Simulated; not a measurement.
**CHClI: rigid scan of one bond length from a Python script**

How does the energy of CHClI change as one bond is stretched? Wanted for CHClI: a rigid scan of one bond length. SMILES: Cl[CH]I.

All numbers are computed with an electronic-structure code through its Python package. Level of theory: PBE0/def2-SVP.

## 1. Starting point

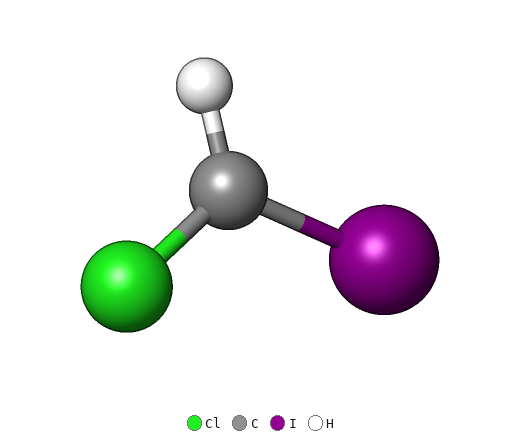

The starting structure, viewed from a chosen angle; chlorine green, carbon grey, iodine purple, hydrogen white.

The script holds or builds the structure itself.

## 2. Script

Contents of chcli.py:

```python
"""Stretching a bond of CHClI, the rest held rigid."""

import warnings

import dft
import numpy as np

warnings.simplefilter("ignore", dft.DeckWarning)

chcli = (
    dft.Crystal.molecule()
    .atom("Cl", (-1.5137, 0.0804, -0.5749))
    .atom("C", (0.0533, 0.157, -0.0462))
    .atom("I", (0.8823, -1.4072, 0.8393))
    .atom("H", (0.6336, 1.1095, -0.2386))
)

symbols = [site.symbol for site in chcli.cartesian_sites]
start = np.array([site.position_ang for site in chcli.cartesian_sites])
axis = (start[0] - start[1]) / np.linalg.norm(start[0] - start[1])
moving = [0]
lengths, energies = [1.457, 1.523, 1.589, 1.656, 1.722, 1.788, 1.854, 1.954], []
for length in lengths:
    xyz = start.copy()
    xyz[moving] += (length - np.linalg.norm(start[0] - start[1])) * axis
    point = dft.Crystal.molecule()
    for symbol, place in zip(symbols, xyz):
        point = point.atom(symbol, place.tolist())
    job = point.calculation()
    job = job.basis(gaussian="def2-SVP").functional("PBE0")
    job = job.spin("collinear", total=1)
    job = job.scf(lower_state_search="off")
    report = job.run().report
    energies.append(report["free_energy_ev"])
    print(f"r = {length:6.3f} A  E = {energies[-1]:.5f} eV  <S^2> = {abs(report['mean_field']['state']['spin_squared']):.3f}")

# quartic fit about the minimum
fit = np.polynomial.Polynomial.fit(lengths, np.array(energies) - min(energies), 4).convert()
roots = [r.real for r in fit.deriv().roots() if abs(r.imag) < 1e-9 and fit.deriv(2)(r.real) > 0]
r_e = min(roots, key=lambda r: abs(r - lengths[int(np.argmin(energies))]))
print(f"minimum of the fit at {r_e:.4f} A, force constant {fit.deriv(2)(r_e):.2f} eV/A^2")
```

## 3. The input behind the calls

The package turns the script's settings into the engine's input (first run):

```yaml
crystal:
  periodic: [false, false, false]
  atoms:
    - { symbol: Cl, position_ang: [-1.3257611294049636, 0.08958705646941914, -0.5114901206869203] }
    - { symbol: C, position_ang: [0.0533, 0.157, -0.0462] }
    - { symbol: I, position_ang: [0.8823, -1.4072, 0.8393] }
    - { symbol: H, position_ang: [0.6336, 1.1095, -0.2386] }
basis:
  gaussian:
    orbitals: def2-SVP
hamiltonian:
  xc: pbe0
magnetization:
  spin_polarized: true
  initial_magnetization: 1.0
scf:
  lower_state_search: "off"
```

## 4. Launch

Run with:

```sh
$ python chcli.py
```

The log of the run:

```text
r =  1.457 A  E = -21663.76845 eV  <S^2> = 0.755
r =  1.523 A  E = -21664.44412 eV  <S^2> = 0.755
r =  1.589 A  E = -21664.82919 eV  <S^2> = 0.755
r =  1.656 A  E = -21665.00694 eV  <S^2> = 0.756
r =  1.722 A  E = -21665.03275 eV  <S^2> = 0.756
r =  1.788 A  E = -21664.95466 eV  <S^2> = 0.756
r =  1.854 A  E = -21664.80511 eV  <S^2> = 0.757
r =  1.954 A  E = -21664.49395 eV  <S^2> = 0.758
minimum of the fit at 1.7012 A, force constant 26.33 eV/A^2
```

It took 17 s on 1 thread of Arm Neoverse V1, shared host; peak memory 0.19 GiB.

## 5. Inputs of later runs

The engine's inputs for some of the other runs:

Run 2, against run 1:

```diff
@@ -4 +4 @@
-    - { symbol: Cl, position_ang: [-1.3257611294049636, 0.08958705646941914, -0.5114901206869203] }
+    - { symbol: Cl, position_ang: [-1.388230610901688, 0.0865333472909577, -0.5325670925231157] }
```

Run 4, against run 1:

```diff
@@ -4 +4 @@
-    - { symbol: Cl, position_ang: [-1.3257611294049636, 0.08958705646941914, -0.5114901206869203] }
+    - { symbol: Cl, position_ang: [-1.5141160811905419, 0.08037966061314901, -0.5750403842536308] }
```

Run 5, against run 1:

```diff
@@ -4 +4 @@
-    - { symbol: Cl, position_ang: [-1.3257611294049636, 0.08958705646941914, -0.5114901206869203] }
+    - { symbol: Cl, position_ang: [-1.5765855626872665, 0.07732595143468755, -0.5961173560898262] }
```

Lines on the test bed's own set-up are left out of the output.

## 6. The runs side by side

The 8 runs, in the order started:

| run | distance (Å) | energy from run 5 (eV) | <S²> | SCF cycles | CPU time (s) |
| --- | --- | --- | --- | --- | --- |
| 1 | 1.46 | 1.2643 | 0.76 | 21 | 2 |
| 2 | 1.52 | 0.5886 | 0.76 | 21 | 2 |
| 3 | 1.59 | 0.2036 | 0.76 | 22 | 2.2 |
| 4 | 1.66 | 0.0258 | 0.76 | 21 | 2 |
| 5 | 1.72 | 0.0000 | 0.76 | 21 | 2 |
| 6 | 1.79 | 0.0781 | 0.76 | 21 | 2 |
| 7 | 1.85 | 0.2276 | 0.76 | 21 | 2 |
| 8 | 1.95 | 0.5388 | 0.76 | 22 | 2 |

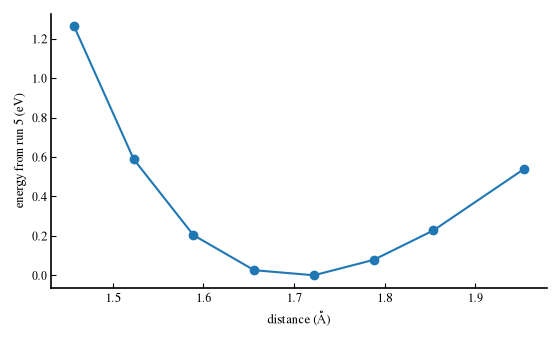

Energy against distance; lines join the points.

## 7. Results

| quantity | value |
| --- | --- |
| bond length at the fit's minimum | 1.7012 Å |
| runs compared | 8 |
| range of energy | 1.264 eV |
| lowest point, distance (Å) | 1.72 |

In words: The lowest point, at 1.72, lies inside the range. The ends stand 1.26 and 0.539 eV above it. The distance scanned is the script's pair 1, 0. Caveats:
- The rest of the molecule is held rigid at a force-field or estimated start geometry, and the basis set is modest; single-reference methods fail as a bond breaks.
- def2 sets replace the cores of elements past krypton by effective core potentials.
- The species is open-shell (spin multiplicity 2).
